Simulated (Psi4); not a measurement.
# HF/5ZaPa-NR (density fitting, sweep point 4) run of HNC (hydrogen isocyanide)

What is the vertical singlet–triplet gap of HNC (hydrogen isocyanide) at HF/5ZaPa-NR (density fitting, sweep point 4)? 

The calculation is run with Psi4 1.11.

### 1 The structure to begin with

HNC has 3 atoms, charge 0, and is taken as a singlet. SMILES: `[C-]#[NH+]`. The coordinates come from a PBE0-D4/def2-TZVP relaxation.

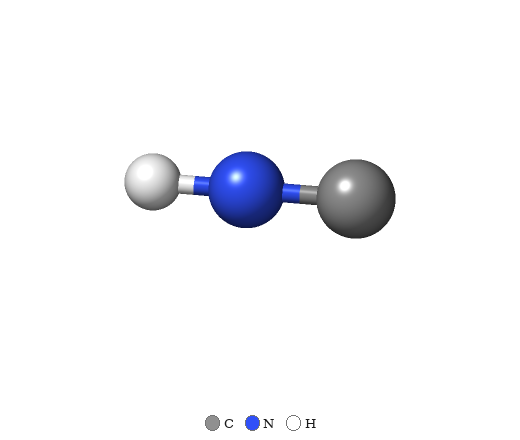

Viewed from a chosen angle; carbon grey, nitrogen blue, hydrogen white.

### 2 A single-point energy at HF/5ZaPa-NR (density fitting, sweep point 4)

chn.py reads:

```python
import psi4

psi4.set_memory(1600000000)
psi4.set_num_threads(1)
psi4.core.set_output_file('run.log', False)

geom = psi4.geometry("""
0 1
C     -0.623470     0.883520    -0.241540
N      0.031410    -0.044070     0.012200
H      0.592060    -0.839450     0.229340
units angstrom
symmetry c1
""")

psi4.set_options(dict(basis='5ZaPa-NR', puream=True, scf_type='df'))

e, wfn = psi4.energy("scf", molecule=geom, return_wfn=True)
print('E =', round(e, 9))
```

Command:

```
$ python chn.py
```

run.log:

```text
[...]
  Running in c1 symmetry.
[...]
  Nuclear repulsion =   24.287414571477516
[...]
  Multiplicity = 1
[...]
  Nalpha       = 7
  Nbeta        = 7
[...]
    Number of basis functions: 307
[...]
   @DF-RHF iter   1:   -92.86850512968557   -8.75684e-01   9.41534e-04 DIIS/ADIIS
[...]
   @DF-RHF iter   6:   -92.90076827048776   -7.08016e-07   5.50338e-07 DIIS
[...]
    Orbital Energies [Eh]
    ---------------------
    Doubly Occupied:
       1A    -15.603276     2A    -11.293981     3A     -1.268157
       4A     -0.876525     5A     -0.523198     6A     -0.523198
       7A     -0.490919
[...]
  @DF-RHF Final Energy:   -92.90076827048776
   => Energetics <=
    Nuclear Repulsion Energy =             24.2874145714775160
    One-Electron Energy =                -173.2178351151938784
    Two-Electron Energy =                  56.0296522732286064
    Total Energy =                        -92.9007682704877595
[...]
 Multipole Moments:
 ------------------------------------------------------------------------------------
     Multipole            Electronic (a.u.)      Nuclear  (a.u.)        Total (a.u.)
 ------------------------------------------------------------------------------------
 L = 1.  Multiply by 2.5417464519 to convert [e a0] to [Debye]
 Dipole X            :         -0.1456749            0.8312849            0.6856100
 Dipole Y            :          0.1935877           -1.1052905           -0.9117028
 Dipole Z            :         -0.0000000            0.0000000            0.0000000
 Magnitude           :                                                    1.1407292
[...]
```

The script printed:

```text
E = -92.90076827
```

Run time: 11 s. Hardware: 1 thread of Intel Xeon at 2.70GHz, shared host; peak memory 0.79 GiB.

### 3 The triplet, same level

job.py reads:

```python
import psi4

psi4.set_memory(1600000000)
psi4.set_num_threads(1)
psi4.core.set_output_file('chn.out', False)

geom = psi4.geometry("""
0 3
C     -0.623470     0.883520    -0.241540
N      0.031410    -0.044070     0.012200
H      0.592060    -0.839450     0.229340
symmetry c1
""")

psi4.set_options({
    'basis': '5ZaPa-NR',
    'reference': 'uhf',
    'puream': True,
    'scf_type': 'df',
    'maxiter': 100,
})

result = psi4.energy("hf")
print(f'total energy {result:.8f} hartree = {result * 27.211386:.5f} eV')
```

Command:

```
$ python job.py
```

chn.out:

```text
[...]
  Running in c1 symmetry.
[...]
  Nuclear repulsion =   24.287414571477516
[...]
  Multiplicity = 3
[...]
  Nalpha       = 8
  Nbeta        = 6
[...]
    Number of basis functions: 307
[...]
   @DF-UHF iter   1:   -92.63339371335860   -6.40572e-01   1.36950e-03 DIIS/ADIIS
[...]
   @DF-UHF iter  10:   -92.71468762190567   -6.23715e-07   4.56908e-07 DIIS
[...]
   @S^2 Observed:                2.126511548E+00
[...]
    Orbital Energies [Eh]
    ---------------------
    Alpha Occupied:
       1A    -15.570938     2A    -11.327634     3A     -1.253315
       4A     -0.873475     5A     -0.666541     6A     -0.600719
       7A     -0.503275     8A     -0.251870
    Alpha Virtual:
       9A      0.013849    10A      0.039430    11A      0.047391
      12A      0.048576    13A      0.065169    14A      0.085498
      15A      0.089840    16A      0.108127    17A      0.136080
      18A      0.149045    19A      0.175847    20A      0.183153
      21A      0.193607    22A      0.203776    23A      0.241163
      24A      0.250568    25A      0.251619    26A      0.264720
[...]
  @DF-UHF Final Energy:   -92.71468762190567
   => Energetics <=
    Nuclear Repulsion Energy =             24.2874145714775160
    One-Electron Energy =                -173.1009723458688541
    Two-Electron Energy =                  56.0988701524856737
    Total Energy =                        -92.7146876219056679
  UHF NO Occupations:
  HONO-2 :    6  A 1.9396110
  HONO-1 :    7  A 1.0000000
[...]
 Multipole Moments:
 ------------------------------------------------------------------------------------
     Multipole            Electronic (a.u.)      Nuclear  (a.u.)        Total (a.u.)
 ------------------------------------------------------------------------------------
 L = 1.  Multiply by 2.5417464519 to convert [e a0] to [Debye]
 Dipole X            :         -0.6221888            0.8312849            0.2090962
 Dipole Y            :          0.8265881           -1.1052905           -0.2787024
 Dipole Z            :          0.0000000            0.0000000            0.0000000
 Magnitude           :                                                    0.3484196
[...]
```

Standard output:

```text
total energy -92.71468762 hartree = -2522.89515 eV
```

It took 14 s on 1 thread of Intel Xeon at 2.70GHz, shared host; peak memory 0.79 GiB.

### 4 Results

Level: HF/5ZaPa-NR (density fitting, sweep point 4).

| quantity | value |
| --- | --- |
| singlet: total energy | -92.90077 Eh |
| singlet: dipole moment | 2.90 D |
| singlet: HOMO energy | -13.36 eV |
| singlet: LUMO energy | 0.28 eV |
| singlet: HOMO–LUMO gap | 13.63 eV |
| triplet: total energy | -92.71469 Eh |
| triplet: dipole moment | 0.89 D |
| triplet: HOMO energy (highest over α and β) | -6.85 eV |
| triplet: LUMO energy (lowest over α and β) | -0.04 eV |
| triplet: ⟨S²⟩ | 2.127 |
| vertical energy of the triplet above the singlet | 5.064 eV |

What this shows: At this shape the triplet lies 5.06 eV (489 kJ/mol) above the singlet. ⟨S²⟩ (triplet) is 2.13 where a pure triplet has 2.00: the reference is spin-contaminated.
